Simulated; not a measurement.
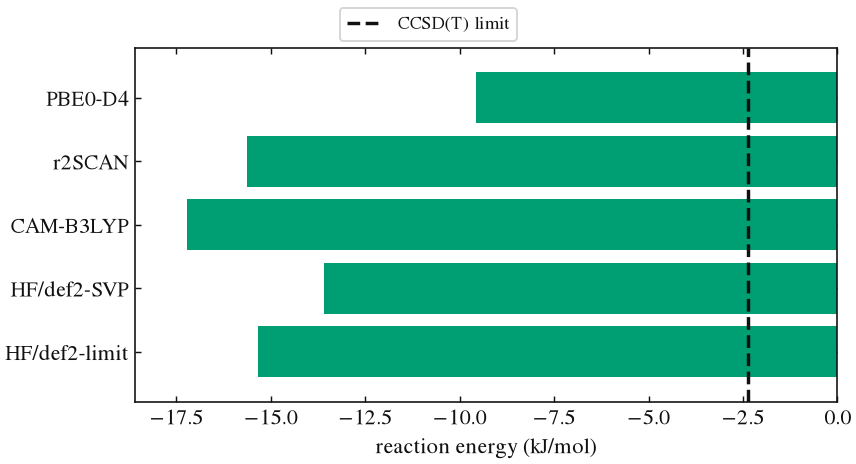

Electronic reaction energy of GaSiNH₅OF ([NH2][Ga]([F])[O][SiH3]) + HF (F) → GaNH₂F₂ ([NH2][Ga]([F])[F]) + SiH₄O (O[SiH3]) (SMILES in brackets) at several levels (functionals in def2-TZVPP unless a basis is named), isolated molecules at PBE0-D4 triple-zeta geometries, minima by their frequencies, no zero-point or thermal terms. The line is frozen-core CCSD(T) at the basis limit (MP2 extrapolated from triple and quadruple zeta, plus CCSD(T) less MP2 in a smaller set). No dispersion term is added to r2SCAN and CAM-B3LYP. The distance of HF/def2-SVP to the limit includes basis error.

**Which level comes closest to the line (CCSD(T) limit), and which misses most?**

Closest PBE0-D4 (−9.6 kJ/mol), against −2.4 kJ/mol; farthest CAM-B3LYP (−17.2 kJ/mol).

**What do zero-point energy and temperature add?**

Zero-point change 4.2 kJ/mol; at 298.15 K and 1 bar the CCSD(T) limit plus thermal terms gives an enthalpy of reaction of −2.0 and a free energy of −4.2 kJ/mol (harmonic PBE0-D4 modes, ideal gas).

Known limits of this run: no scalar relativity up to krypton; outer-core shells are correlated without core-valence functions, which makes the correlated values less sure; one conformer of each flexible molecule.
